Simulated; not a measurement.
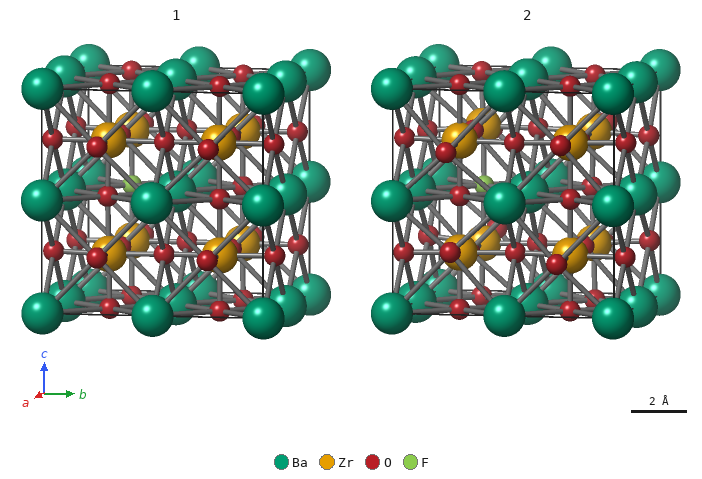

Two geometries of a defect cell of composition Ba8Zr8O23F (cell charge −1), drawn at one scale. One is the start of a relaxation, the other its converged end. Style: ball-and-stick. Shown: the cell of the calculation, slightly off an axis.

Computed with DFT, PBEsol, PAW, plane waves. (plane-wave cutoff 420 eV; k-point mesh 1 × 1 × 1; mesh shifted by (0.25, 0.25, 0.25); collinear spin; atoms relaxed in a fixed cell; force threshold 0.03 eV/Å; at most 80 steps)

### Which geometry has the lower energy?

Structure 2 is the relaxed one. The atoms of the start lie slightly off their symmetric places, so part of the fall in energy undoes that. Over 12 geometry steps the energy falls by 0.806 eV per cell of the calculation. The largest force component goes from 4.3 to 0.024 eV/Å. The largest move is that of an O atom, 0.22 Å along [0 −1 −3]. By element the largest moves are O 0.22 Å, F 0.21 Å, Zr 0.15 Å, Ba 0.10 Å. The cell stays as it was. Some distances before and after: Ba–O 2.956 → 3.217 Å, Ba–F 2.982 → 3.230 Å, Ba–O 2.993 → 3.210 Å, Ba–O 2.947 → 3.159 Å. Bond angles that change, for instance: Zr–O–Zr 179.6° → 163.8°, Zr–O–Zr 177.5° → 164.3°, Zr–F–Zr 178.9° → 166.6°. Cost: 13 s on 1 × NVIDIA GB200 with 8 threads of Arm Neoverse-V2, peak memory 1.8 GiB.

Limits of the set-up: the periodic images lie only 8.4 Å apart, so the values are limited by the cell's size; the cell is charged, on a uniform background, and energies carry no finite-size correction.
